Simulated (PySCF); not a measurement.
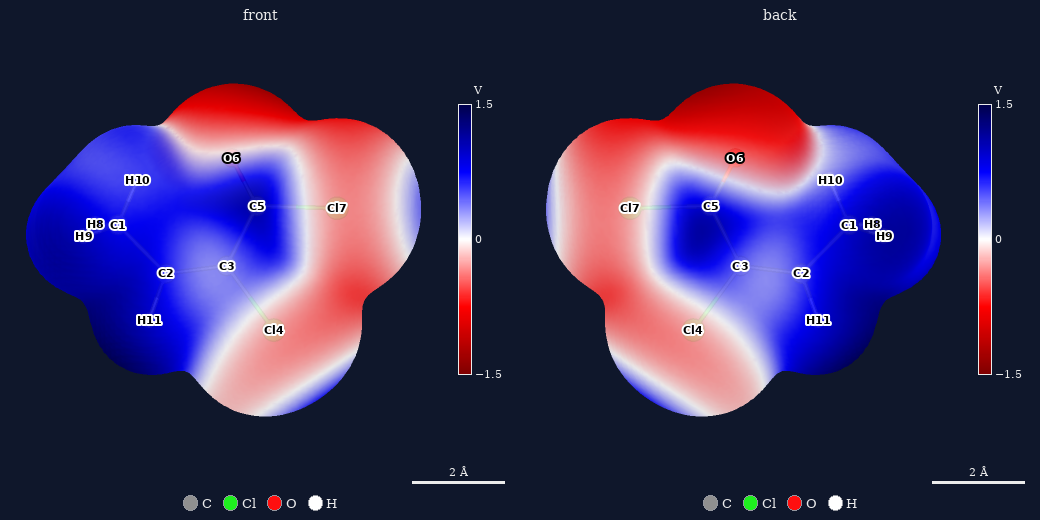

Figure 1: C$_{4}$H$_{4}$Cl$_{2}$O. The electrostatic potential painted on the density surface at 0.002 e/bohr³, seen from the front and from behind; the colour scale runs from red (negative) to blue (positive).

Geometry: GFN2-xTB.

These are results of B3LYP/def2-SVPD, SCF density, gas phase in PySCF, not measurements.

```xyz
11

C     1.5292   -0.1421    0.3122
C     0.4324    0.8000   -0.0075
C    -0.8552    0.5003   -0.2414
Cl   -1.9657    1.7803   -0.5939
C    -1.3957   -0.8612   -0.2021
O    -0.7662   -1.8724   -0.1451
Cl   -3.1544   -0.9362   -0.2238
H     2.1412   -0.2896   -0.5785
H     2.1690    0.2895    1.0795
H     1.1591   -1.1111    0.6297
H     0.7118    1.8452   -0.0551
```

> Describe the electrostatic potential map.

The most negative region (about −1.3 V) lies over O6, the most positive (about +1.4 V) over H11. Cl4 shows a σ-hole: about +0.7 V at the tip opposite its bond, against about −0.3 V on its flanks. Cl7 shows a σ-hole: about +0.4 V at the tip opposite its bond, against about −0.5 V on its flanks. O6 is a likely acceptor of a hydrogen bond.

The TDDFT B3LYP/def2-SVPD run behind this (11 atoms in its input) took 73 s of wall time on one thread (processor not recorded).
